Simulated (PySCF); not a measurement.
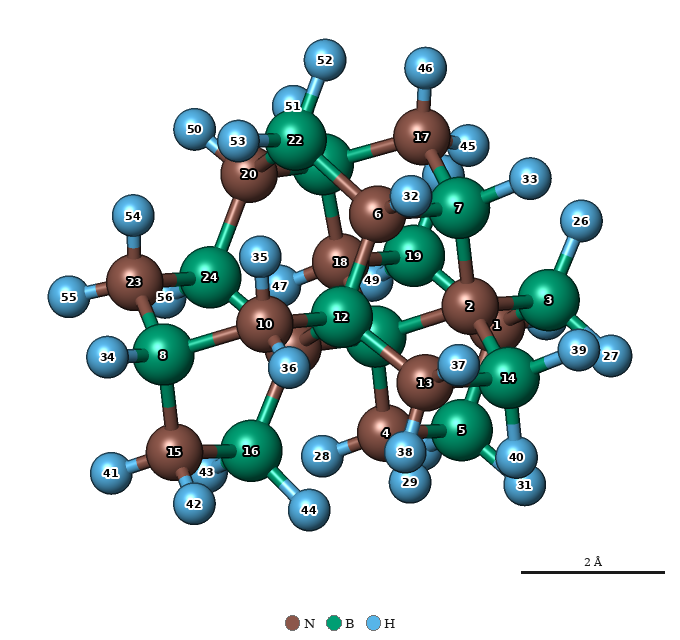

Fig. 1: The input geometry (ball-and-stick view, seen at a tilt; atoms are numbered from 1 in the order of the input). Bond lengths as drawn: B–H 1.19 to 1.23 Å, B–N 1.52 to 1.68 Å and H–N 1.01 to 1.02 Å.

**NMR shielding calculation, with input and output: B$_{12}$N$_{12}$H$_{32}$**

The run: NMR shielding calculation of B$_{12}$N$_{12}$H$_{32}$. Method and program: GIAO KT3/pcSseg-1 NMR shielding, non-relativistic, gas phase (PySCF 2.14.0).

The geometry comes from this level: GFN2-xTB. Figures and captions count atoms from 1; the log counts them from 0 in places.

## Input
```
{"job": {"kind": "nmr", "xc": "KT3", "basis": "pcSseg-1", "pop": false}, "charge": 0, "multiplicity": 1}
N     -0.567669    -0.057048    -3.436303
N      0.700920    -0.839141    -1.310839
B      0.699718    -0.846363    -2.949090
N     -1.826937    -0.768527    -1.418047
B     -1.876874    -0.783873    -3.035407
N      1.895542    -0.054743     0.829887
B      1.950433    -0.110849    -0.790054
B     -0.581931    -0.082911     3.560047
N     -0.633672    -0.099117     0.819007
N      0.651046    -0.815456     2.939477
B     -0.553031    -0.095924    -0.850845
B      0.638813    -0.786844     1.293659
N      0.709731    -2.252020     0.833476
B      0.738626    -2.313463    -0.843672
N     -1.847904    -0.786849     3.009621
B     -1.921048    -0.810291     1.364995
N      1.897611     1.366480    -1.298518
N     -0.528383     1.367212    -1.344095
B     -0.585471     1.424507    -2.968802
N      0.660310     2.077308     0.834621
B      0.663940     2.149963    -0.769066
B      1.984465     1.421777     1.365460
N     -0.579839     1.344825     2.957863
B     -0.624923     1.366639     1.322687
H     -0.519065    -0.056096    -4.446609
H      1.693953    -0.311416    -3.372342
H      0.649269    -1.968484    -3.345872
H     -2.665811    -0.324416    -1.071036
H     -1.844183    -1.735876    -1.126436
H     -2.850156    -0.183140    -3.394491
H     -1.892374    -1.918070    -3.411688
H      2.726160    -0.543951     1.140559
H      2.976293    -0.625203    -1.112030
H     -0.543545    -0.081728     4.758802
H      1.491135    -0.308172     3.213292
H      0.731367    -1.765506     3.289140
H      1.537909    -2.745305     1.140897
H     -0.109152    -2.779783     1.106384
H      1.761715    -2.850477    -1.125760
H     -0.213010    -2.959470    -1.149945
H     -2.680745    -0.309333     3.331343
H     -1.918937    -1.739751     3.345961
H     -2.913489    -0.212709     1.085426
H     -1.996547    -1.967390     1.073839
H      1.737509     1.272666    -2.303836
H      2.773257     1.851136    -1.153440
H     -1.390414     1.812037    -1.063815
H      0.358159     2.025178    -3.413464
H     -1.601878     1.974096    -3.288539
H      0.645802     3.037286     1.156360
H      0.679912     3.296575    -1.106201
H      2.959910     1.988161     0.973705
H      2.035468     1.436849     2.590214
H      0.284282     1.818229     3.211756
H     -1.350933     1.897137     3.313691
H     -1.609969     1.979273     1.043306
```

The first line tells a small driver script what to run in PySCF; the rest is the geometry in Å.

Launched with:
```bash
OMP_NUM_THREADS=2 python <driver script> task.json out
```

## Log
```
start: PBE on a coarse grid of 41524 points
cycle   1  E = -973.4088809794  dE =  3.104e+00  |g| = 1.122e+00  |ddm| = 7.235e+00
cycle   2  E = -971.5434123062  dE =  1.865e+00  |g| = 2.454e+00  |ddm| = 1.008e+01
cycle   3  E = -973.6491465352  dE = -2.106e+00  |g| = 6.720e-01  |ddm| = 9.788e+00
cycle   4  E = -973.7650742304  dE = -1.159e-01  |g| = 1.651e-01  |ddm| = 9.837e-01
cycle   5  E = -973.7715034503  dE = -6.429e-03  |g| = 9.562e-02  |ddm| = 3.647e-01
cycle   6  E = -973.7732844151  dE = -1.781e-03  |g| = 4.136e-02  |ddm| = 1.534e-01
cycle   7  E = -973.7736438326  dE = -3.594e-04  |g| = 1.067e-02  |ddm| = 4.886e-02
cycle   8  E = -973.7736678281  dE = -2.400e-05  |g| = 3.219e-03  |ddm| = 1.510e-02
final grid: 367362 points
cycle   9  E = -990.6388826768  dE = -5.616e-02  |g| = 1.103e-01  |ddm| = 1.053e+00
cycle  10  E = -990.6360302032  dE =  2.852e-03  |g| = 1.627e-01  |ddm| = 2.388e-01
cycle  11  E = -990.6414183849  dE = -5.388e-03  |g| = 1.925e-02  |ddm| = 1.349e-01
cycle  12  E = -990.6414951021  dE = -7.672e-05  |g| = 7.030e-03  |ddm| = 3.828e-02
cycle  13  E = -990.6415081029  dE = -1.300e-05  |g| = 2.045e-03  |ddm| = 1.400e-02
cycle  14  E = -990.6415064324  dE =  1.670e-06  |g| = 5.566e-04  |ddm| = 2.754e-03
cycle  15  E = -990.6415082744  dE = -1.842e-06  |g| = 1.137e-04  |ddm| = 6.407e-04
cycle  16  E = -990.6415072898  dE =  9.846e-07  |g| = 4.221e-05  |ddm| = 1.974e-04
converged SCF energy = -990.6415072898

GIAO shielding tensors (ppm)
atom      isotropic    diamagn.    paramagn.     s11        s22        s33       span
  0 N      220.284     318.596     -98.312    183.729    187.673    289.448    105.719
  1 N      223.368     325.726    -102.358    197.958    213.679    258.465     60.507
  2 B      109.281     192.518     -83.237    103.403    107.035    117.403     14.000
  3 N      214.189     325.242    -111.053    206.477    214.393    221.698     15.220
  4 B      110.706     190.750     -80.043    104.167    107.579    120.374     16.207
  5 N      208.685     328.504    -119.819    180.040    206.506    239.508     59.468
  6 B      105.785     198.864     -93.080     98.015    106.087    113.253     15.238
  7 B      113.416     192.546     -79.130    111.804    113.664    114.780      2.976
  8 N      221.809     329.373    -107.564    196.020    207.162    262.246     66.225
  9 N      197.165     325.227    -128.062    169.629    208.824    213.042     43.413
 10 B      103.378     191.357     -87.980     97.911    104.686    107.536      9.625
 11 B      106.710     195.927     -89.217    102.798    106.693    110.637      7.839
 12 N      203.955     323.349    -119.395    184.657    212.961    214.246     29.590
 13 B      112.505     198.373     -85.867    101.385    111.442    124.689     23.304
 14 N      216.089     321.182    -105.093    209.313    209.660    229.294     19.981
 15 B      114.994     199.721     -84.727    104.243    116.349    124.391     20.148
 16 N      212.738     326.251    -113.513    189.834    205.293    243.087     53.253
 17 N      213.284     329.335    -116.051    199.635    209.870    230.348     30.713
 18 B      108.789     192.771     -83.981    101.420    107.123    117.825     16.405
 19 N      212.750     327.135    -114.384    179.322    208.295    250.633     71.311
 20 B      108.208     197.394     -89.187    101.161    109.131    114.331     13.170
 21 B      120.550     196.257     -75.706    112.518    117.783    131.350     18.832
 22 N      210.635     323.818    -113.183    200.857    209.030    222.019     21.162
 23 B      108.724     200.992     -92.268    103.453    107.267    115.453     12.000
 24 H       31.990      27.454       4.536     25.052     25.608     45.310     20.259
 25 H       29.137      32.073      -2.936     25.685     28.394     33.330      7.645
 26 H       29.225      30.881      -1.656     25.137     28.756     33.782      8.645
 27 H       29.301      36.949      -7.647     21.241     29.295     37.369     16.128
 28 H       27.571      37.474      -9.903     21.639     26.006     35.068     13.430
 29 H       29.046      29.810      -0.764     25.277     27.963     33.899      8.622
 30 H       28.957      29.993      -1.036     25.476     27.864     33.531      8.054
 31 H       31.168      37.187      -6.019     25.424     26.425     41.656     16.231
 32 H       28.720      33.673      -4.953     25.904     27.228     33.028      7.124
 33 H       28.607      25.753       2.854     25.641     25.885     34.295      8.654
 34 H       27.905      35.598      -7.692     21.686     26.756     35.274     13.588
 35 H       31.001      33.644      -2.643     25.732     27.507     39.762     14.031
 36 H       30.020      35.730      -5.710     23.631     27.373     39.055     15.424
 37 H       28.153      37.995      -9.842     23.458     25.230     35.771     12.313
 38 H       29.216      33.427      -4.211     24.469     29.393     33.786      9.317
 39 H       28.952      35.660      -6.708     25.073     29.380     32.403      7.330
 40 H       29.643      29.945      -0.302     23.462     25.522     39.944     16.482
 41 H       29.900      30.349      -0.449     23.825     26.182     39.693     15.868
 42 H       29.330      37.213      -7.883     23.547     31.644     32.801      9.254
 43 H       29.160      38.382      -9.222     24.512     30.383     32.586      8.074
 44 H       25.598      33.904      -8.306     17.932     23.261     35.601     17.669
 45 H       29.120      33.491      -4.372     22.171     25.397     39.790     17.619
 46 H       29.337      38.870      -9.532     21.484     28.514     38.013     16.529
 47 H       28.942      31.536      -2.593     25.211     28.527     33.089      7.878
 48 H       28.816      30.814      -1.998     25.173     27.310     33.965      8.793
 49 H       31.035      34.678      -3.643     23.888     26.579     42.637     18.749
 50 H       28.554      31.590      -3.036     24.786     27.385     33.490      8.704
 51 H       29.052      33.578      -4.526     25.889     26.977     34.291      8.401
 52 H       29.202      35.859      -6.656     27.123     27.499     32.985      5.862
 53 H       28.204      34.648      -6.444     21.189     27.154     36.268     15.079
 54 H       29.910      31.521      -1.611     23.919     24.851     40.960     17.041
 55 H       28.653      37.918      -9.264     24.868     29.742     31.351      6.483
```

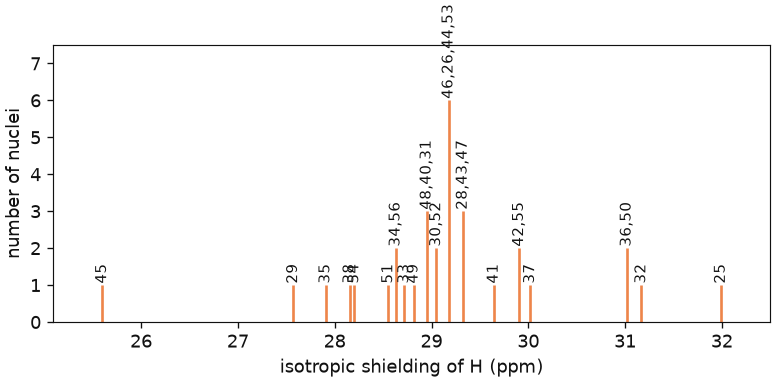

Fig. 2: Isotropic shieldings of the hydrogen nuclei in this fixed geometry, labelled by atom number; shielding grows to the right, so chemical shift grows to the left. The least shielded is H45 (25.6 ppm), the most shielded H25 (32.0 ppm).

## Summary

```tsv
quantity	value
outcome	converged
total energy	−990.641507 hartree
HOMO	−5.06 eV
LUMO	−1.61 eV
dipole moment	16.34 D
isotropic shielding, N	197.2 to 223.4 ppm
isotropic shielding, B	103.4 to 120.6 ppm
isotropic shielding, H	25.6 to 32.0 ppm
hardware	2 CPU threads, shared host
wall time	1.8 min (CPU time 3.4 min)
peak memory	1.4 GiB
```

Hardware used: 2 threads of AMD EPYC 7R43. The machine was shared with other jobs.
